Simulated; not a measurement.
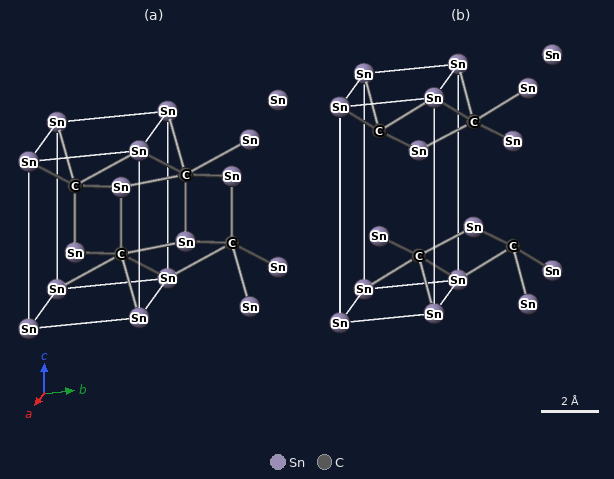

The structure of crystalline Sn3C2 (built on the A-type sesquioxide_164 type) (coarse preliminary run) before (left) and after (right) a relaxation, at one scale.

A ball-and-stick model of the cell of the calculation, repeated 1 × 2 × 1 with one cell outlined, seen from a free direction.

Case: A-type sesquioxide type (P-3m1, No. 164).

All numbers below come from an electronic-structure code, DFT PBE, scalar-relativistic, plane waves, PAW. Settings: plane-wave cutoff 420 eV; k-point mesh 6 × 6 × 4; occupations gaussian; smearing width 0.1 eV; no spin polarisation; cell and atoms relaxed; force threshold 0.04 eV/Å; at most 70 steps.

Question: Describe what moved and what it gained.

Answer: After 13 accepted moves (15 points after the start) the energy has fallen by 457 meV per atom. Largest force component: 1.3 eV/Å at the start, 0.015 eV/Å at the end. Pressure: 4.71 GPa at the start and 0.11 GPa at the end. The SCF was repeated twice at an unchanged geometry on a basis and grid sized afresh for the cell, which shifted the energy by 25.4 meV per atom at most. The largest moves relative to the cell, 0.55 Å, are those of C atoms. Largest moves by element: C 0.55 Å, Sn 0.17 Å. Cell: a = b 4.061 → 3.460 Å (−14.8 %), c 6.319 → 8.160 Å (+29.1 %). Volume −6.3 %. Near-neighbour distances that change, for instance: C–Sn 2.527 → 3.982 Å, C–Sn 2.810 → 2.470 Å, C–Sn 2.446 → 2.369 Å. Near contacts open: C–Sn (2.53 → 3.98 Å). Bond angles that change, for instance: C–Sn–C 112.3° → 93.8°, Sn–C–Sn 112.3° → 93.8°. The space group stays P-3m1 (No. 164). The run took 33 s on 1 thread of Intel(R) Xeon(R) 6975P-C (Granite Rapids) (shared host), peak memory 0.44 GiB.
